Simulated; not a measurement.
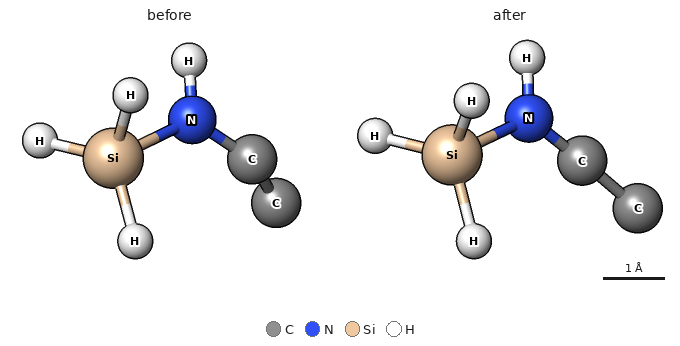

The structure of C₂H₄NSi (charge +1) before (left) and after (right) a relaxation, at one scale.

Style: ball-and-stick. Shown from a free direction.

The run prepares the start of a later molecular dynamics calculation, from a guessed geometry.

Computed with RKS PBE0/def2-SVP.

Input file:
```yaml
crystal:
  periodic: [false, false, false]
  atoms:
    - { symbol: C, position_ang: [2.07426, -0.72818, -1.56608] }
    - { symbol: C, position_ang: [1.38373, -0.75104, -0.53385] }
    - { symbol: "N", position_ang: [0.66299, -0.06573, 0.27234] }
    - { symbol: Si, position_ang: [-1.13441, 0.26294, 0.14459] }
    - { symbol: H, position_ang: [1.173, 0.34209, 1.06114] }
    - { symbol: H, position_ang: [-1.60343, -0.49022, -1.00677] }
    - { symbol: H, position_ang: [-1.39091, -0.29538, 1.49203] }
    - { symbol: H, position_ang: [-1.16524, 1.72552, 0.13659] }
total_charge: 1
basis:
  gaussian: { orbitals: def2-SVP }
hamiltonian:
  xc: pbe0
relax:
  f_tol: 0.02
  max_steps: 40
scf:
  lower_state_search: "off"
```

Command:
```bash
dft run input.yaml --threads 1 --pin off --max-ram 2048MiB --backend cpu --events-out ev --progress --plain --runs-dir out
```

Q: Summarise the run.

A: The atom that moves furthest after the best rigid fit is C1 (0.40 Å). Largest moves by element: C 0.40 Å, H 0.20 Å, N 0.13 Å, Si 0.08 Å. Near-neighbour distances that change, for instance: C1–C2 1.242 → 1.336 Å, N3–Si4 1.832 → 1.915 Å, C2–N3 1.280 → 1.256 Å, Si4–H6 1.454 → 1.477 Å. Among the angles between lasting bonds that change: C1–C2–N3 145.7° → 177.6°, N3–Si4–H7 92.2° → 100.6°, N3–Si4–H6 106.2° → 101.9°. The energy falls by 49.3 kJ/mol in 8 accepted moves (9 points after the start). Largest force component: 5.4 eV/Å at the start, 0.0064 eV/Å at the end. The line search rejected the trial step at point 3 of the run, counted from 0. The run took about 20 core-seconds on a shared host.
